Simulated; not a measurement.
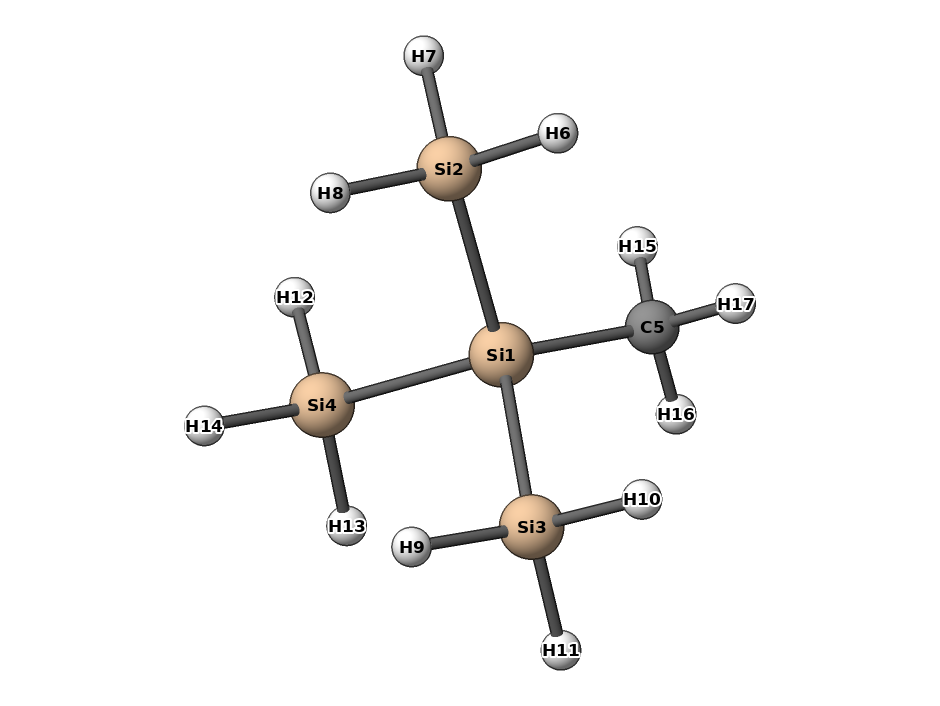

The questions are on Mulliken charges. The geometry was computed by an optimisation with PBE0-D4/def2-TZVP. Level of theory: RKS PBE0-D4/def2-TZVP.

List the Mulliken charges.

```
atom  value (e)
 Si1       0.08
 Si2       0.01
 Si3       0.01
 Si4       0.01
  C5      −0.49
  H6      −0.01
  H7      −0.01
  H8      −0.01
  H9      −0.01
 H10      −0.01
 H11      −0.01
 H12      −0.01
 H13      −0.01
 H14      −0.01
 H15       0.15
 H16       0.15
 H17       0.15
```

Mulliken values depend strongly on the basis set and can even reverse the polarity of a bond.

Timing: the PBE0-D4/def2-TZVP vibrational analysis behind this needed 95 s (wall time) on one NVIDIA H100 GPU, with 4 threads of AMD EPYC 7R13. Shared host and GPU; development build.
